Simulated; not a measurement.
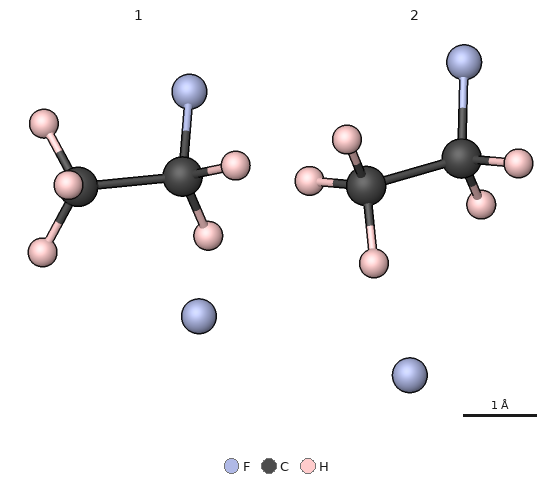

Two geometries of C$_{2}$H$_{5}$F$_{2}$ (charge −1) (started from a transition state, displaced along its imaginary mode), drawn at one scale. One is the start of a relaxation, the other its converged end. Style: ball-and-stick. Shown at a tilt.

Method: RKS PBE0-D4/def2-TZVPD. Set-up: force threshold 0.005 eV/Å; at most 200 steps.

**Which geometry has the lower energy?**

Structure 2 is the relaxed one. Over 19 accepted moves (20 points after the start) the energy falls by 0.471 eV. The largest force component goes from 1.6 to 0.0038 eV/Å. The line search rejected the trial step at point 6 of the run, counted from 0. The largest move after the best rigid fit is that of an F atom, 1.22 Å. Largest moves by element: F 1.22 Å, H 1.07 Å, C 0.27 Å. Some distances before and after: C–H 1.092 → 1.134 Å, C–C 1.525 → 1.489 Å, C–H 1.125 → 1.093 Å, C–F 1.415 → 1.421 Å. Bond angles that change, for instance: C–C–H 102.3° → 111.0°, C–C–H 114.2° → 105.9°, C–C–F 107.8° → 113.1°. Among other motions, groups turn about C–C by about 60°. The run took roughly 2.3 core-minutes on a shared host.
